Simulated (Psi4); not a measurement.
# Molecular dynamics, with input and output: CH₄Si (part 1 of 2)

- system: CH₄Si, SMILES C[SiH]
- method: wB97X-D/def2-TZVP, RKS (Psi4 1.11)

The geometry comes from this level: PBE0-D4/def2-TZVP.

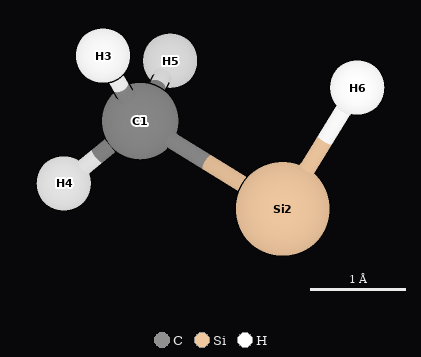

The input geometry (ball-and-stick view, seen at a tilt; atoms are numbered from 1 in the order of the input). Bond lengths as drawn: C–H 1.09 to 1.10 Å, C–Si 1.89 Å and H–Si 1.53 Å.

## Input (run_ase.py)
```python
import numpy as np
from ase.calculators.psi4 import Psi4
from ase.io import read
from ase import units
from ase.md.velocitydistribution import MaxwellBoltzmannDistribution, Stationary
from ase.md.verlet import VelocityVerlet

mol = read('ch4si.xyz')
calc = Psi4(atoms=mol, method='wb97x-d', basis='def2-TZVP', memory='1600MB', num_threads=1, charge=0, multiplicity=1, label='ch4si')
mol.calc = calc

MaxwellBoltzmannDistribution(mol, temperature_K=300.0, rng=np.random.default_rng(162))
Stationary(mol)
dyn = VelocityVerlet(mol, 0.25 * units.fs)
def show():
    ep, ek = mol.get_potential_energy(), mol.get_kinetic_energy()
    print(f'step {dyn.nsteps:3d}  Epot {ep:14.6f}  Ekin {ek:9.6f}  Etot {ep + ek:14.6f} eV  T {mol.get_temperature():7.1f} K')
dyn.attach(show)
dyn.run(25)
```

## File ch4si.xyz
```
6
CH4Si
C     -0.093500    -0.366000    -0.370300
Si     0.917300     0.209800     1.122300
H     -1.156900    -0.410100    -0.102200
H      0.215000    -1.335600    -0.763000
H     -0.024000     0.382000    -1.170800
H      0.142200     1.520000     1.284000
```

Run on 1 thread of Intel Xeon @ 2.90GHz (Ice Lake), 32 GiB of memory available, shared host.

Launch command:
```bash
python run_ase.py
```

## The program's output
```
gradient() will perform analytic gradient computation.

   => Loading Basis Set <=

    Name: DEF2-TZVP
    Role: ORBITAL
    Keyword: BASIS

   => WB97X-D: Empirical Dispersion <=

    Chai and Head-Gordon Dispersion Correction

        s6 =       1.000000

         ---------------------------------------------------------
                                   SCF
                              RKS Reference
                        1 Threads,   1525 MiB Core
         ---------------------------------------------------------

  ==> Geometry <==

    Molecular point group: c1
    Full point group: C1

    Geometry (in Angstrom), charge = 0, multiplicity = 1:

       Center              X                  Y                   Z               Mass
    ------------   -----------------  -----------------  -----------------  -----------------
         C           -0.601963984086    -0.414096668076    -0.972001553324    12.000000000000
         SI           0.370957609527     0.177014224394     0.526801492819    27.976926534650
         H           -1.643752764823    -0.286395252631    -0.621793440807     1.007825032230
         H           -0.444563411339    -1.416315490340    -1.339105500569     1.007825032230
         H           -0.565865836813     0.337375627910    -1.781712461659     1.007825032230
         H           -0.476010112923     1.382050383001     0.692212847004     1.007825032230

  Running in c1 symmetry.

  Rotational constants: A =      3.19833  B =      0.42227  C =      0.39882 [cm^-1]
  Rotational constants: A =  95883.42107  B =  12659.27249  C =  11956.29171 [MHz]
  Nuclear repulsion =   49.026876070430667

  Charge       = 0
  Multiplicity = 1
  Electrons    = 24
  Nalpha       = 12
  Nbeta        = 12

  ==> Algorithm <==

  SCF Algorithm Type is DF.
  DIIS enabled.
  MOM disabled.
  Fractional occupation disabled.
  Guess Type is SAD.
  Energy threshold   = 1.00e-08
  Density threshold  = 1.00e-08
  Integral threshold = 1.00e-12

  ==> Primary Basis <==

  Basis Set: DEF2-TZVP
    Blend: DEF2-TZVP
    Number of shells: 40
    Number of basis functions: 92
    Number of Cartesian functions: 102
    Spherical Harmonics?: true
    Max angular momentum: 3

  ==> DFT Potential <==

   => LibXC <=

    Version 7.1.2

   => Composite Functional: WB97X-D <=

    wB97X-D Hyb-GGA Exchange-Correlation Functional

    Deriv               =              1
    GGA                 =           TRUE
    Meta                =          FALSE

    Exchange Hybrid     =           TRUE
    MP2 Hybrid          =          FALSE

   => Exchange-Correlation Functionals <=

    1.0000   wB97X-D range-separated functional

   => Exact (HF) Exchange <=

    0.7780            HF,LR [omega = 0.2000]
    0.2220               HF

   => LibXC Density Thresholds  <==

    XC_HYB_GGA_XC_WB97X_D:  1.00E-14

   => Molecular Quadrature <=

    Radial Scheme          =       TREUTLER
    Pruning Scheme         =           NONE
    Nuclear Scheme         =       TREUTLER

    Blocking Scheme        =         OCTREE
    BS radius alpha        =              1
    Pruning alpha          =              1
    Radial Points          =             75
    Spherical Points       =            302
    Total Points           =         130450
    Total Blocks           =           1040
    Max Points             =            256
    Max Functions          =             91
    Weights Tolerance      =       1.00E-15

   => Loading Basis Set <=

    Name: (DEF2-TZVP AUX)
    Role: JKFIT
    Keyword: DF_BASIS_SCF

  ==> Integral Setup <==

  DFHelper Memory: AOs need 0.054 GiB; user supplied 0.807 GiB.
  SCF_SUBTYPE=INCORE selected. In-core MEM_DF algorithm will be used.
  Using in-core AOs.

  ==> MemDFJK: Density-Fitted J/K Matrices <==

    J tasked:                   Yes
    K tasked:                   Yes
    wK tasked:                  Yes
    Omega:                2.000E-01
    Memory [MiB]:               826
    Algorithm:                 Core
    Schwarz Cutoff:           1E-12
    Mask sparsity (%):       0.1418
    Fitting Condition:        1E-10

   => Auxiliary Basis Set <=

  Basis Set: (DEF2-TZVP AUX)
    Blend: DEF2-UNIVERSAL-JKFIT
    Number of shells: 87
    Number of basis functions: 275
    Number of Cartesian functions: 324
    Spherical Harmonics?: true
    Max angular momentum: 4

  Cached 100.0% of DFT collocation blocks in 0.311 [GiB].

  Minimum eigenvalue in the overlap matrix is 1.3387895152E-03.
  Reciprocal condition number of the overlap matrix is 1.9216410080E-04.
    Using symmetric orthogonalization.

  ==> Pre-Iterations <==

  SCF Guess: Superposition of Atomic Densities via on-the-fly atomic UHF (no occupation information).

   -------------------------
    Irrep   Nso     Nmo
   -------------------------
     A         92      92
   -------------------------
    Total      92      92
   -------------------------

  ==> Iterations <==

                           Total Energy        Delta E     RMS |[F,P]|

   @DF-RKS iter SAD:  -329.31129755069435   -3.29311e+02   0.00000e+00
   @DF-RKS iter   1:  -329.77920096758135   -4.67903e-01   6.49941e-03 DIIS/ADIIS
   @DF-RKS iter   2:  -329.82957602619251   -5.03751e-02   5.02558e-03 DIIS/ADIIS
   @DF-RKS iter   3:  -329.93865661646521   -1.09081e-01   4.45865e-04 DIIS/ADIIS
   @DF-RKS iter   4:  -329.93947562190630   -8.19005e-04   1.11838e-04 DIIS/ADIIS
   @DF-RKS iter   5:  -329.93954911272618   -7.34908e-05   1.93856e-05 DIIS
   @DF-RKS iter   6:  -329.93955446559056   -5.35286e-06   4.00592e-06 DIIS
   @DF-RKS iter   7:  -329.93955473605268   -2.70462e-07   1.10316e-06 DIIS
   @DF-RKS iter   8:  -329.93955475603707   -1.99844e-08   2.20266e-07 DIIS
   @DF-RKS iter   9:  -329.93955475662284   -5.85771e-10   6.34753e-08 DIIS
   @DF-RKS iter  10:  -329.93955475673448   -1.11640e-10   2.34905e-08 DIIS
   @DF-RKS iter  11:  -329.93955475676069   -2.62048e-11   1.04995e-08 DIIS
   @DF-RKS iter  12:  -329.93955475676603   -5.34328e-12   2.99204e-09 DIIS
  Energy and wave function converged.

  ==> Post-Iterations <==

   Electrons on quadrature grid:
      Ntotal   =   24.0000221803 ; deviation = 2.218e-05

    Orbital Energies [Eh]
    ---------------------

    Doubly Occupied:

       1A    -66.267730     2A    -10.270714     3A     -5.391007
       4A     -3.740915     5A     -3.732232     6A     -3.729014
       7A     -0.802479     8A     -0.570335     9A     -0.503096
      10A     -0.482949    11A     -0.399238    12A     -0.296920

    Virtual:

      13A     -0.024709    14A      0.087281    15A      0.139198
      16A      0.155284    17A      0.168175    18A      0.180196
      19A      0.256014    20A      0.265426    21A      0.271786
      22A      0.284564    23A      0.286794    24A      0.291154
      25A      0.320613    26A      0.354799    27A      0.366296
      28A      0.402988    29A      0.465951    30A      0.484238
      31A      0.524951    32A      0.528675    33A      0.579268
      34A      0.619279    35A      0.694695    36A      0.805908
      37A      0.864691    38A      0.959274    39A      0.961516
      40A      0.985560    41A      1.034173    42A      1.057187
      43A      1.078159    44A      1.079411    45A      1.112657
      46A      1.187847    47A      1.191661    48A      1.212560
      49A      1.222959    50A      1.291680    51A      1.333002
      52A      1.405452    53A      1.428502    54A      1.447065
      55A      1.574797    56A      1.614813    57A      1.655128
      58A      1.676689    59A      1.703788    60A      1.848769
      61A      1.955706    62A      2.032207    63A      2.048915
      64A      2.096358    65A      2.245559    66A      2.312765
      67A      2.370040    68A      2.389610    69A      2.431651
      70A      2.481429    71A      2.572276    72A      2.618826
      73A      2.711565    74A      2.838906    75A      2.955282
      76A      3.138008    77A      3.205718    78A      3.320334
      79A      3.329516    80A      3.418851    81A      3.449323
      82A      3.579451    83A      3.617512    84A      3.651989
      85A      4.206390    86A      4.348983    87A      4.458714
      88A      6.119265    89A      6.241286    90A      6.467504
      91A     10.558023    92A     22.237763

    Final Occupation by Irrep:
              A
    DOCC [    12 ]
    NA   [    12 ]
    NB   [    12 ]

  @DF-RKS Final Energy:  -329.93955475676603

   => Energetics <=

    Nuclear Repulsion Energy =             49.0268760704306672
    One-Electron Energy =                -552.0355313745700414
    Two-Electron Energy =                 192.8479699410910655
    DFT Exchange-Correlation Energy =     -19.7779196282529668
    Empirical Dispersion Energy =          -0.0009497654647110
    VV10 Nonlocal Energy =                  0.0000000000000000
    Total Energy =                       -329.9395547567659719

Computation Completed

Properties will be evaluated at   0.000000,   0.000000,   0.000000 [a0]

Properties computed using the SCF density matrix

 Multipole Moments:

 ------------------------------------------------------------------------------------
     Multipole            Electronic (a.u.)      Nuclear  (a.u.)        Total (a.u.)
 ------------------------------------------------------------------------------------

 L = 1.  Multiply by 2.5417464519 to convert [e a0] to [Debye]
 Dipole X            :          2.6029956           -2.9263722           -0.3233767
 Dipole Y            :         -0.0230298            0.0195292           -0.0035006
 Dipole Z            :          2.4819898           -2.8481706           -0.3661808
 Magnitude           :                                                    0.4885418

 ------------------------------------------------------------------------------------

	total time  =          5 seconds =       0.08 minutes

         ------------------------------------------------------------
                                   SCF GRAD
         ------------------------------------------------------------

  ==> Geometry <==

    Molecular point group: c1
    Full point group: C1

    Geometry (in Angstrom), charge = 0, multiplicity = 1:

       Center              X                  Y                   Z               Mass
    ------------   -----------------  -----------------  -----------------  -----------------
         C           -0.601963984086    -0.414096668076    -0.972001553324    12.000000000000
         SI           0.370957609527     0.177014224394     0.526801492819    27.976926534650
         H           -1.643752764823    -0.286395252631    -0.621793440807     1.007825032230
         H           -0.444563411339    -1.416315490340    -1.339105500569     1.007825032230
         H           -0.565865836813     0.337375627910    -1.781712461659     1.007825032230
         H           -0.476010112923     1.382050383001     0.692212847004     1.007825032230

  Nuclear repulsion =   49.026876070430667

  ==> Basis Set <==

  Basis Set: DEF2-TZVP
    Blend: DEF2-TZVP
    Number of shells: 40
    Number of basis functions: 92
    Number of Cartesian functions: 102
    Spherical Harmonics?: true
    Max angular momentum: 3

  ==> DFJKGrad: Density-Fitted SCF Gradients <==

    Gradient:                    1
    J tasked:                  Yes
    K tasked:                  Yes
    wK tasked:                 Yes
    Omega:               2.000E-01
    Integrals threads:           1
    Memory [MiB]:             1144
    Schwarz Cutoff:          1E-12
    Fitting Condition:       1E-10

   => Auxiliary Basis Set <=

  Basis Set: (DEF2-TZVP AUX)
    Blend: DEF2-UNIVERSAL-JKFIT
    Number of shells: 87
    Number of basis functions: 275
    Number of Cartesian functions: 324
    Spherical Harmonics?: true
    Max angular momentum: 4

  ==> DFT Potential <==

   => LibXC <=

    Version 7.1.2

   => Composite Functional: WB97X-D <=

    wB97X-D Hyb-GGA Exchange-Correlation Functional

    Deriv               =              1
    GGA                 =           TRUE
    Meta                =          FALSE

    Exchange Hybrid     =           TRUE
    MP2 Hybrid          =          FALSE

   => Exchange-Correlation Functionals <=

    1.0000   wB97X-D range-separated functional

   => Exact (HF) Exchange <=

    0.7780            HF,LR [omega = 0.2000]
    0.2220               HF

   => LibXC Density Thresholds  <==

    XC_HYB_GGA_XC_WB97X_D:  1.00E-14

   => Molecular Quadrature <=

    Radial Scheme          =       TREUTLER
    Pruning Scheme         =           NONE
    Nuclear Scheme         =       TREUTLER

    Blocking Scheme        =         OCTREE
    BS radius alpha        =              1
    Pruning alpha          =              1
    Radial Points          =             75
    Spherical Points       =            302
    Total Points           =         130450
    Total Blocks           =           1040
    Max Points             =            256
    Max Functions          =             91
    Weights Tolerance      =       1.00E-15

  -Total Gradient:
     Atom            X                  Y                   Z
    ------   -----------------  -----------------  -----------------
       1        0.014376888145    -0.017618966314    -0.003205586897
       2       -0.010444632948     0.012621148688     0.000221457915
       3       -0.001695305585     0.007269884786     0.002689105039
       4       -0.003389353387     0.003733476394     0.002955325588
       5       -0.004214313016     0.006218705003    -0.001569367261
       6        0.005645022041    -0.012405468693    -0.000975341662

	total time  =          1 seconds =       0.02 minutes
```

The Psi4 run behind this (6 atoms in its input) took 2.7 min of wall time on one thread of Intel Xeon Platinum 8375C (Ice Lake). The machine was shared with other jobs, which can slow a run.
